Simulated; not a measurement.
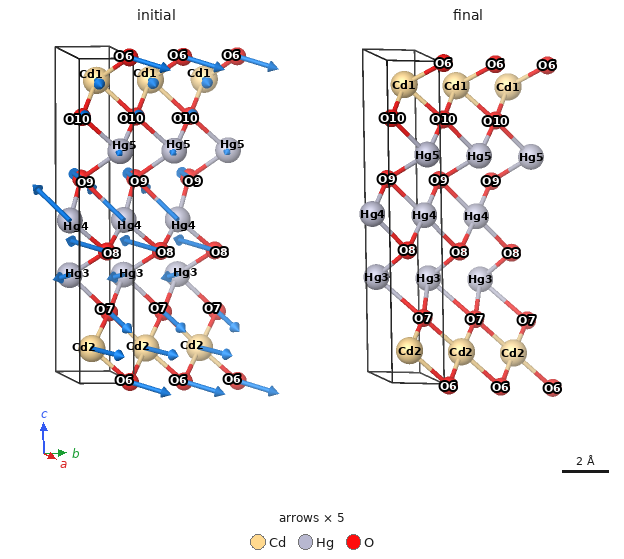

The structure of a crystal of Cd₂Hg₃O₅ (a generated structure, set up in P1) (coarse preliminary run) before (left) and after (right) a relaxation, at one scale. The blue arrows give the displacements (the part carried along by the change of the cell is left out), magnified 5 times.

Style: ball-and-stick. Shown: the cell of the calculation, reduced to other axes, repeated 1 × 3 × 1 with one cell outlined, slightly off an axis. Lengths and directions refer to the drawn axes.

Method: DFT PBE, scalar-relativistic, plane waves, PAW.

The input:
```yaml
crystal:
  lattice:
    - [-1.717786889, 2.9406095685, -0.0072170826]
    - [-3.4951284768, -0.0343839214, 0.0170060381]
    - [-1.8075830976, 0.8940839387, 14.2462789018]
  atoms:
    - { symbol: Cd, position: [0.7090251942, 0.709484985, 0.9079592933] }
    - { symbol: Cd, position: [0.2712327606, 0.2853598707, 0.0940514141] }
    - { symbol: Hg, position: [0.8862326039, 0.9130155896, 0.3001187053] }
    - { symbol: Hg, position: [0.5163354853, 0.5399394107, 0.4850905011] }
    - { symbol: Hg, position: [0.0926297549, 0.0944861395, 0.7101298466] }
    - { symbol: O, position: [0.022907804, -0.0559634742, 0.001752474] }
    - { symbol: O, position: [0.5803773298, 0.619963219, 0.1954616749] }
    - { symbol: O, position: [0.1718783577, 0.2081193647, 0.3973597781] }
    - { symbol: O, position: [0.801978832, 0.7882674036, 0.6007239455] }
    - { symbol: O, position: [0.4474018776, 0.3973274913, 0.8073523671] }
basis:
  ecutwfc: 420
kpoints:
  mp_grid: { grid: [8, 8, 8] }
hamiltonian:
  xc: pbe
scf:
  occupations: { method: gaussian, width: 0.2 }
  lower_state_search: "off"
output:
  forces: true
  stress: true
  eigenvalues: true
relax:
  adjacent_minimum: "off"
  f_tol: 0.025
  max_steps: 60
  cell: { stress_tol: 0.25 }
```

Run as
```bash
dft run input.yaml --threads 4 --pin off --max-ram 8192MiB --backend cpu --events-out ev --progress --plain --runs-dir out
```

Summarise the run.

The run was cut off at its time limit before the relaxation converged, so the last structure is only a point on the way. The largest move relative to the cell is that of Hg4, 0.57 Å in a general direction near [−2 −1 0]. By element the largest moves are Hg 0.57 Å, O 0.54 Å, Cd 0.44 Å. The volume changes by −2.3 %, with a 3.406 → 3.445 Å (+1.2 %), b 3.466 → 3.405 Å (−1.7 %), c 14.359 → 14.303 Å (−0.4 %), α 96.2° → 98.8°, β 90.3° → 89.1°, γ 118.9° → 119.6°. Among the contacts that change: Hg3–O7 2.494 → 2.124 Å, Hg5–O9 2.541 → 2.247 Å, Cd1–O6 2.585 → 2.298 Å, Hg4–O9 2.705 → 2.426 Å. Among the angles between lasting bonds that change: Cd2–O7–Hg3 177.1° → 166.7°, Cd1–O6–Cd2 94.8° → 84.9°, O6–Cd2–O7 96.5° → 86.8°. The space group stays P1 (No. 1). Over 4 geometry steps the energy falls by 68.7 meV per atom. Largest force component: 2 eV/Å at the start, 0.4 eV/Å at the end. The pressure goes from −0.91 to 2.28 GPa. Cost: 9.7 min on 4 threads of Intel(R) Xeon(R) Processor @ 2.70GHz, with other jobs on the host, peak memory 2.1 GiB.
